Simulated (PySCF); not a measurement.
## Electronic structure of C5H9BO2 in real space

Input file:

```
{"job": {"kind": "nmr", "xc": "PBE0", "basis": "pcSseg-1"}, "charge": 0, "multiplicity": 1}
B     -2.531663     0.445803    -0.670127
O     -2.652972    -0.015881     0.604604
C     -1.353467    -0.096050     1.164702
C     -0.397331     0.456469     0.080990
C      0.703364    -0.488234    -0.296618
C      2.013764    -0.418943     0.435258
C      1.924583     0.025494    -0.992823
O     -1.251287     0.726881    -1.031331
H     -3.469805     0.591795    -1.404542
H     -1.124052    -1.146147     1.411100
H     -1.316160     0.487723     2.097141
H      0.051003     1.414527     0.399229
H      0.349391    -1.483446    -0.588838
H      2.526729    -1.355821     0.664741
H      2.127603     0.350975     1.204313
H      2.375387    -0.602947    -1.764260
H      1.973414     1.097220    -1.204617
```

Command:

```sh
OMP_NUM_THREADS=1 python probes_run.py task.json out
```

Geometry: PBE0-D3(BJ)/def2-SVP.

All numbers below come from PBE0/pcSseg-1, SCF density, gas phase, non-relativistic in PySCF.

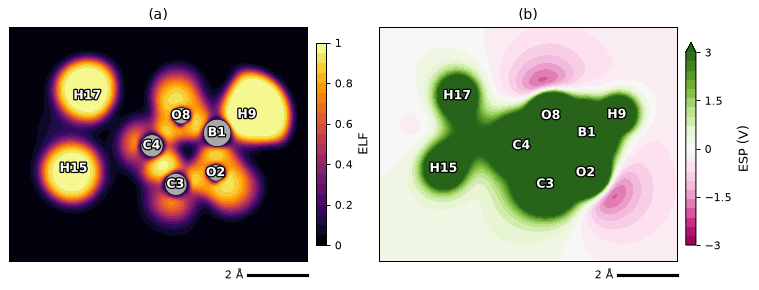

Figure 1. (a) electron localisation function; (b) molecular electrostatic potential on the plane of atoms O2, C3 and C4. Grey discs cover the atomic cores in the ELF map.

> What does the map show?

The plane passes through B, O, C and H nuclei. B–O (1.36 Å): the ELF peaks at about 0.90 between the atoms, as expected for a short, strongly polar bond. C–O (1.42 Å): the ELF peaks at about 0.90 between the atoms; a shared but strongly polarised pair. C–C (1.55 Å): the ELF peaks at about 0.95 between the atoms; localised, covalent bonding. B–H (1.20 Å): the ELF climbs to about 1 towards the hydrogen, as it does in any bond to H; an ordinary covalent bond to hydrogen. The ELF also peaks beside O2 and O8, away from the bonds: lone-pair regions. In this plane, outside the dense part of the molecule, the potential is most negative (−1.9 V) near O8.

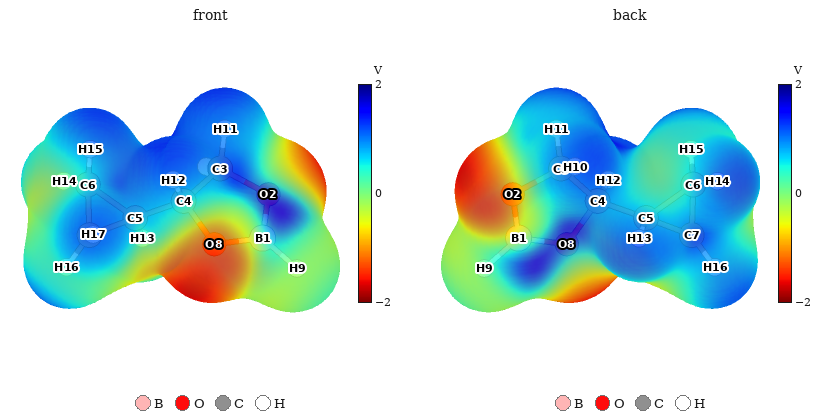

Figure 2. The molecular electrostatic potential painted on the density surface at 0.004 e/bohr³, seen from the front and from behind; the colour scale runs from red (negative) to blue (positive).

> Which sites attract a positive test charge, and which a negative one?

A positive charge is drawn to the negative regions and a negative charge to the positive ones. The most negative region (about −1.7 V, or −39 kcal/mol for a unit charge) lies over O2 and O8, the most positive (about +1.4 V, or +32 kcal/mol for a unit charge) over B1, C3 and C4.

> How polar is the molecule by this calculation?

Its dipole moment is 2.60 D.

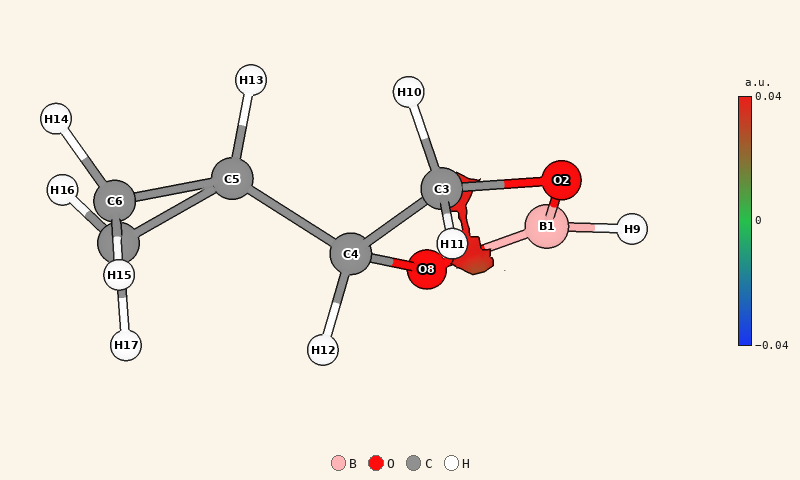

Figure 3. Non-covalent interaction (NCI) plot: the surface where the reduced density gradient is 0.6, for densities under 0.05 a.u., coloured by sign(λ₂)ρ; seen from one side.

> Which non-covalent interactions does the plot reveal?

Inside the ring or cage of B1, O2, C3, C4 and O8: steric crowding (red) (×2).

The PBE0/pcSseg-1 NMR shielding run behind this (17 atoms in its input) took 30 s of wall time on one thread of Arm Neoverse V2, with a peak memory of 1 GiB. The host was shared with other jobs.
